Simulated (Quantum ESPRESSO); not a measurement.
# 55ZnO–45P₂O₅ (mol %) glass: pair distribution functions

A 55ZnO–45P₂O₅ (mol %) glass at 3.12 g/cm³. The cell comes from a melt at 4000 K, run with the pair potential of Pedone and co-workers (2006) and cooled to 300 K at 500 K/ps, and the energy was minimised. g(r) compares the number of pairs at each distance with that of a uniform spread of atoms, here smoothed by 0.09 Å.

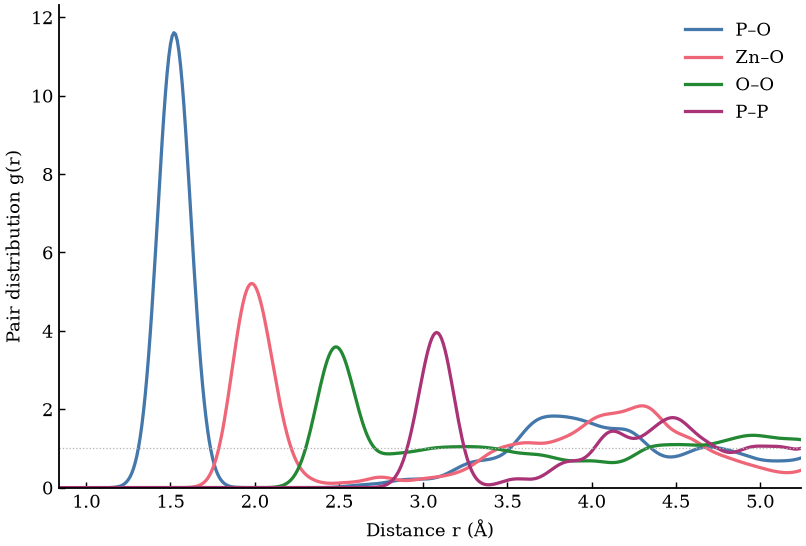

The P–O bonds average 1.53 Å, with a spread of 0.03 Å, and no P–O pair lies between 1.62 and 2.64 Å, so neighbours can be counted without a choice of cutoff: every P atom has four. The first O–O peak is at 2.48 Å, 1.62 times the bond length; in a regular tetrahedron the edge is 1.63 times the distance from the centre to a corner. The Zn–O bonds average 2.02 Å, with a spread of 0.09 Å. Any cutoff between 2.33 and 2.53 Å counts the same neighbours: 3.82 for each Zn atom on average. The curves end at 5.2 Å, half the width of the periodic box.

Unless a measurement is named, the values are calculated.

Run time: 4.1 min on 4 MPI ranks of Arm Neoverse V1, shared host (Quantum ESPRESSO's pw.x, SCF, PBE, Zn11P18O56, 85 atoms, k-mesh 1×1×1).

[This study's Quantum ESPRESSO runs used version 7.5.]
